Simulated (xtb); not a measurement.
**WHSClO2 (SMILES [O]=[W]([OH])(=[S])[Cl]): levels of theory compared**

We compute a comparison of 3 runs (GFN-FF, GFN2-xTB, GFN1-xTB) of WHSClO2. 

Program for the calculation: xtb 6.7.1.

2 further runs of the same task are left out: 2 set aside as unsound or not needed.

### Step 1. The molecule

WHSClO2: 6 atoms, total charge 0, spin state singlet. As SMILES, `[O]=[W]([OH])(=[S])[Cl]`. The coordinates come from a PBE0-D4/def2-TZVP relaxation. This is one conformer, not always the lowest.

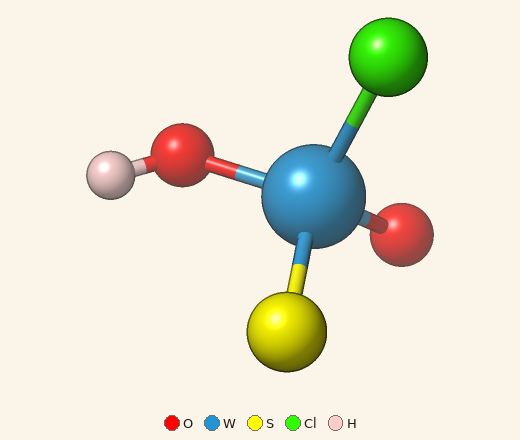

Viewed from a chosen angle; oxygen red, tungsten blue, sulfur yellow, chlorine green, hydrogen pink.

### Step 2. Energy and gradient at GFN-FF (run 1)

File geom.xyz:

```xyz
6
start
O     -1.04290    -1.68700    -0.13810
W     -0.06970    -0.30930    -0.27500
O     -0.51350     0.85040     1.11750
S      1.96840    -0.89310    -0.11310
Cl    -0.42030     0.64200    -2.29300
H      0.12000     1.33300     1.65570
```

Command:

```
$ xtb --gff --grad -c 0 -- geom.xyz > out.txt 2> xtb.err
```

What it wrote:

```text
* xtb version 6.7.1
[...]
         ::                     SUMMARY                     ::
         :::::::::::::::::::::::::::::::::::::::::::::::::::::
         :: total energy              -0.588261514144 Eh    ::
         :: gradient norm              0.057883987114 Eh/a0 ::
         ::.................................................::
         :: bond energy               -0.434328173742 Eh    ::
         :: angle energy               0.000117723310 Eh    ::
         :: torsion energy             0.002325408558 Eh    ::
         :: repulsion energy           0.043311641123 Eh    ::
         :: electrostat energy        -0.195988925176 Eh    ::
         :: dispersion energy         -0.003705622665 Eh    ::
         :: HB energy                 -0.000000049969 Eh    ::
         :: XB energy                  0.000000000000 Eh    ::
         :: bonded atm energy          0.000006484418 Eh    ::
         :: external energy            0.000000000000 Eh    ::
         :: add. restraining           0.000000000000 Eh    ::
         :: total charge               0.000000000000 e     ::
[...]
molecular dipole:
                 x           y           z       tot (Debye)
 q only:        1.180       1.005       0.098       3.947
           -------------------------------------------------
          | TOTAL ENERGY               -0.588261514144 Eh   |
          | GRADIENT NORM               0.057883987114 Eh/α |
           -------------------------------------------------
########################################################################
[WARNING] Runtime exception occurred
-1- gfnff_setup: Could not read topology file.
########################################################################
[...]
```

Standard error:

```text
normal termination of xtb
```

Wall time 0.022 s (1 thread of Intel Xeon 6975P-C (Granite Rapids), shared host).

### Step 3. Energy and forces at GFN2-xTB (run 2)

File detailed.inp:

```
$chrg 0
$spin 0
$end
```

File mol.xyz:

```xyz
6
start
O     -1.04290    -1.68700    -0.13810
W     -0.06970    -0.30930    -0.27500
O     -0.51350     0.85040     1.11750
S      1.96840    -0.89310    -0.11310
Cl    -0.42030     0.64200    -2.29300
H      0.12000     1.33300     1.65570
```

Command:

```
$ xtb --grad -I detailed.inp --json --gfn2 --parallel 1 -- mol.xyz > xtb.out 2> xtb.err
```

What it wrote:

```text
* xtb version 6.7.1
[...]
          :  # basis functions                  39          :
[...]
          :  # electrons                        32          :
[...]
          :  Hamiltonian                  GFN2-xTB          :
[...]
          :  net charge                          0          :
          :  unpaired electrons                  0          :
[...]
   *** convergence criteria satisfied after 27 iterations ***
[...]
         ::                     SUMMARY                     ::
         :::::::::::::::::::::::::::::::::::::::::::::::::::::
         :: total energy             -18.990556467396 Eh    ::
         :: gradient norm              0.065487974172 Eh/a0 ::
         :: HOMO-LUMO gap              2.619467433486 eV    ::
         ::.................................................::
         :: SCC energy               -19.062699202573 Eh    ::
         :: -> isotropic ES            0.004004218956 Eh    ::
         :: -> anisotropic ES         -0.000752994558 Eh    ::
         :: -> anisotropic XC         -0.000513545193 Eh    ::
         :: -> dispersion             -0.005736935341 Eh    ::
         :: repulsion energy           0.072142735177 Eh    ::
         :: add. restraining           0.000000000000 Eh    ::
         :: total charge              -0.000000000000 e     ::
         :::::::::::::::::::::::::::::::::::::::::::::::::::::
[...]
        16        2.0000           -0.4075351             -11.0896 (HOMO)
        17                         -0.3112715              -8.4701 (LUMO)
[...]
          | TOTAL ENERGY              -18.990556467396 Eh   |
          | GRADIENT NORM               0.065487974172 Eh/α |
          | HOMO-LUMO GAP               2.619467433486 eV   |
           -------------------------------------------------
[...]
```

Standard error:

```text
normal termination of xtb
```

It took 0.039 s on 1 thread of Intel Xeon 6975P-C (Granite Rapids), shared host.

### Step 4. Energy and gradient at GFN1-xTB (run 3)

File geom.xyz:

```xyz
6
start
O     -1.042900    -1.687000    -0.138100
W     -0.069700    -0.309300    -0.275000
O     -0.513500     0.850400     1.117500
S      1.968400    -0.893100    -0.113100
Cl    -0.420300     0.642000    -2.293000
H      0.120000     1.333000     1.655700
```

Command:

```
$ xtb --json --grad --gfn 1 -- geom.xyz > geom.out 2> xtb.err
```

What it wrote:

```text
* xtb version 6.7.1
[...]
          :  # basis functions                  40          :
[...]
          :  # electrons                        32          :
[...]
          :  Hamiltonian                  GFN1-xTB          :
[...]
          :  net charge                          0          :
          :  unpaired electrons                  0          :
[...]
   *** convergence criteria satisfied after 10 iterations ***
[...]
         ::                     SUMMARY                     ::
         :::::::::::::::::::::::::::::::::::::::::::::::::::::
         :: total energy             -20.338175827980 Eh    ::
         :: gradient norm              0.063315347199 Eh/a0 ::
         :: HOMO-LUMO gap              3.849751512095 eV    ::
         ::.................................................::
         :: SCC energy               -20.452050426735 Eh    ::
         :: -> electrostatic           0.167788476815 Eh    ::
         :: repulsion energy           0.116615545681 Eh    ::
         :: dispersion energy         -0.002740946926 Eh    ::
         :: halogen bond corr.         0.000000000000 Eh    ::
         :: add. restraining           0.000000000000 Eh    ::
         :: total charge               0.000000000000 e     ::
         :::::::::::::::::::::::::::::::::::::::::::::::::::::
[...]
        16        2.0000           -0.4254282             -11.5765 (HOMO)
        17                         -0.2839524              -7.7267 (LUMO)
[...]
          | TOTAL ENERGY              -20.338175827980 Eh   |
          | GRADIENT NORM               0.063315347199 Eh/α |
          | HOMO-LUMO GAP               3.849751512095 eV   |
           -------------------------------------------------
[...]
```

Standard error:

```text
normal termination of xtb
```

It took 0.039 s on 1 thread of Intel Xeon 6975P-C (Granite Rapids), shared host.

### Step 5. Overview of the runs

| run | level | energy (Eh) | dipole moment (D) | dispersion energy (kJ/mol) | largest force (eV/Å) | wall time |
| --- | --- | --- | --- | --- | --- | --- |
| 1 | GFN-FF | -0.588262 | 3.95 | -9.73 | 1.675 | 0.022 s |
| 2 | GFN2-xTB | -18.990556 | 5.44 | -15.06 | 2.597 | 0.039 s |
| 3 | GFN1-xTB | -20.338176 | 5.55 | -7.20 | 2.419 | 0.039 s |

### Step 6. Summary of results

| quantity | value |
| --- | --- |
| run 3: total energy | -20.33818 Eh |
| run 3: dipole moment | 5.55 D |
| run 3: HOMO energy | -11.58 eV |
| run 3: LUMO energy | -7.73 eV |
| run 3: HOMO–LUMO gap | 3.85 eV |
| run 3: dispersion energy | -7.20 kJ/mol |
| run 3: largest force on an atom | 2.419 eV/Å |

What this shows: The dipole moment (its size) runs from 3.95 D (GFN-FF) to 5.55 D (GFN1-xTB). Force-field and semi-empirical energies have zeros of their own, so their totals don't compare. All runs together took 0.1 s, the longest 0.039 s.
